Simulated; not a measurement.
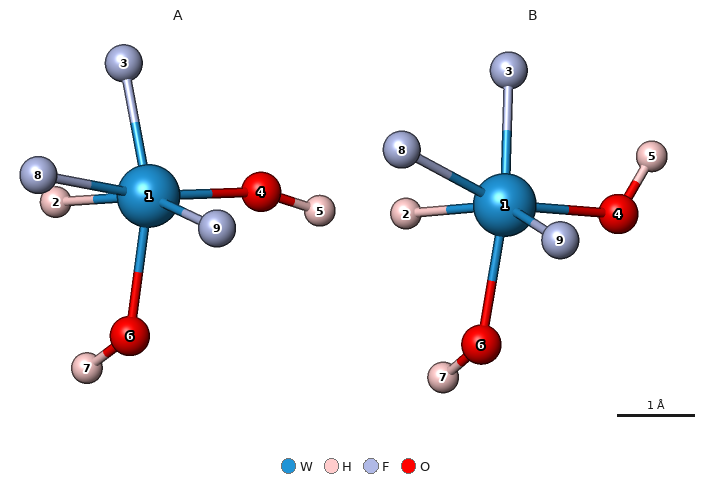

Two geometries of WH₃O₂F₃, drawn at one scale. One is the start of a relaxation, the other its converged end. A ball-and-stick model, seen at a tilt.

Computed with an electronic-structure code, RKS PBE0-D4/def2-SVP. Settings: no spin polarisation; force threshold 0.03 eV/Å; at most 50 steps.

Question: Which one is relaxed?

Answer: Structure B is the relaxed one. The run was meant to prepare an end point of a later path (reaction) calculation, from a guessed geometry; whether the relaxed structure still is that end point isn't judged here. Over 18 accepted moves (20 points after the start) the energy falls by 18.1 kJ/mol. Largest force component: 0.5 eV/Å at the start, 0.027 eV/Å at the end. The line search rejected the trial steps at points 8, 15 of the run, counted from 0. H5 moves most after the best rigid fit: 0.78 Å. By element the largest moves are H 0.78 Å, F 0.42 Å, O 0.29 Å, W 0.12 Å. Among the contacts that change: W1–O4 1.835 → 1.867 Å, W1–F3 1.849 → 1.880 Å, W1–F9 1.899 → 1.881 Å, O4–H5 0.958 → 0.967 Å. Among the angles between lasting bonds that change: W1–O4–H5 163.1° → 124.6°, O6–W1–F8 96.3° → 108.3°, O4–W1–F8 169.6° → 160.6°.

Cost: the PBE0-D4/def2-SVP relaxation behind this (9 atoms in its input) took 1.8 min (wall time) on 2 threads of Arm Neoverse V1, with a peak memory of 0.29 GiB. Launch command: `dft run input.yaml --threads 2 --pin off --max-ram 3072MiB --backend cpu --events-out ev --progress --plain --runs-dir out`. The host was shared, and the program was a development build.
